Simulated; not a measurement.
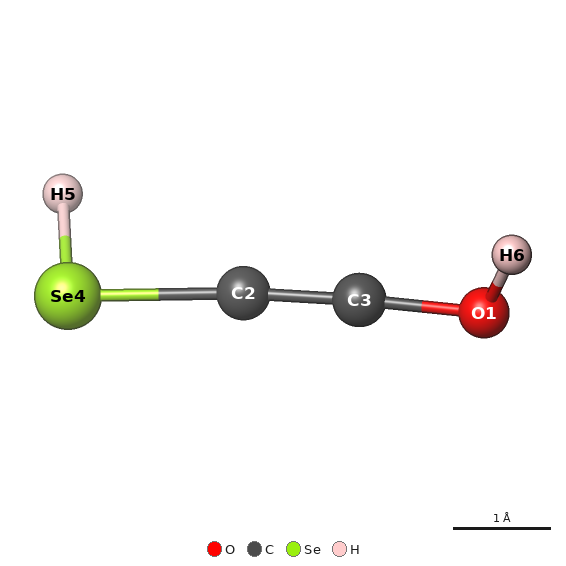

Orthographic view. Depth is shown by fading: the farther an atom, the more it takes the colour of the background. The geometry was computed by an optimisation with PBE-D4/def2-SVP. No frequency run is at hand to confirm it as a minimum.

Give the distance matrix in Å.

```
atom    O1    C2    C3   Se4    H5    H6
  O1  0.00                              
  C2  2.54  0.00                        
  C3  1.31  1.23  0.00                  
 Se4  4.36  1.83  3.05  0.00            
  H5  4.85  2.49  3.61  1.49  0.00      
  H6  0.98  3.04  1.88  4.82  5.30  0.00
```

Timing: the run behind this (6 atoms in its input) took 6 s (wall time) on 2 threads of AMD EPYC 9R45. The host was shared with other jobs. The program was a development build.
